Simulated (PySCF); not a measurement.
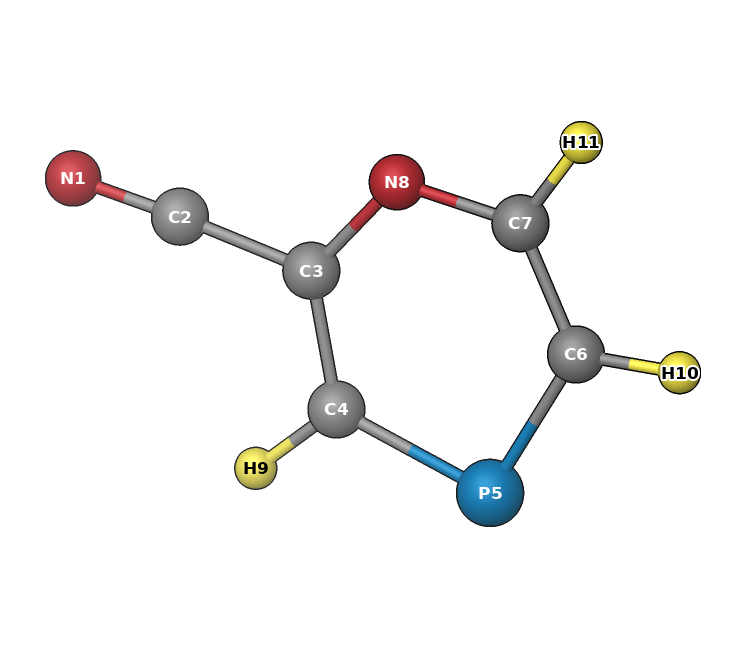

Computed geometry: GFN2-xTB optimisation. No frequency run is at hand to confirm it as a minimum. Properties computed with B3LYP/pcJ-1 indirect spin-spin coupling, non-relativistic, gas phase (PySCF 2.14.0). Isotopes: 13C, 1H, 15N, 31P.

Give the spin–spin coupling constants of these pairs, with the number of bonds between them: C4/P5, P5/C7, N8/H11, N1/N8, P5/N8, N8/H9.

```
   pair  bonds apart  J (Hz)
 C4, P5            1   −77.5
 P5, C7            2    −8.4
N8, H11            2   −13.6
 N1, N8            3     1.0
 P5, N8            3    −9.5
 N8, H9            3    −0.7
```

The geometry is semi-empirical. Around P such bond lengths and angles can be off by a tenth of an ångström or more and by several degrees, and values that hang on the shape move with them.

Run time: the B3LYP/pcJ-1 indirect spin-spin coupling run behind this (11 atoms in its input) took 65 s of wall time on one thread of AMD EPYC 7R43, with a peak memory of 0.98 GiB. The host was shared, so the time is rough.
